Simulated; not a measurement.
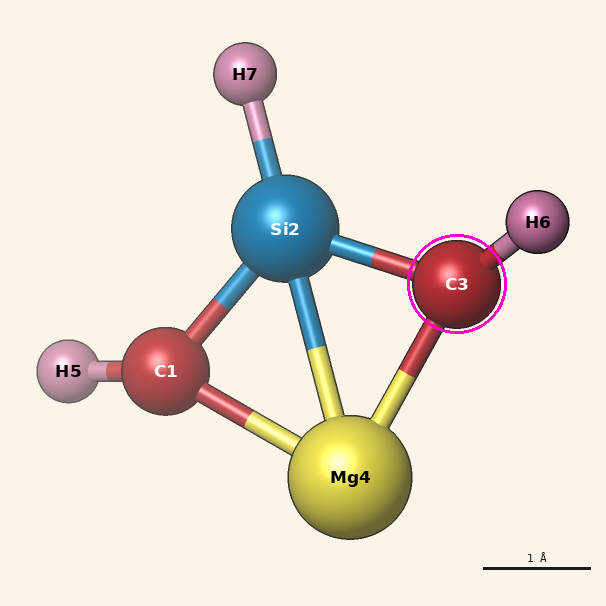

Orthographic view. Atoms fade into the background with distance from the viewer. State: charge −1, singlet. The geometry was computed by an optimisation with PBE0-D4/def2-TZVPD. No frequency run is at hand to confirm it as a minimum.

Q: Which atoms are bonded to the circled atom?

A: The circled atom is C3; it is bonded to Si2, Mg4, H6.

Q: Which atom is nearest the viewer?

A: H6, 0.9 Å in front of the mean position.

Q: Which atom is farthest from the viewer?

A: H5, 0.9 Å behind the mean position.

Q: Which two atoms are farthest apart in space?

A: H5 and H6, 4.98 Å.

Timing: the PBE0-D4/def2-TZVPD run behind this (7 atoms in its input) took 40 s on 2 threads of Intel Xeon Platinum 8259CL. The host was shared with other jobs. The program was a development build.
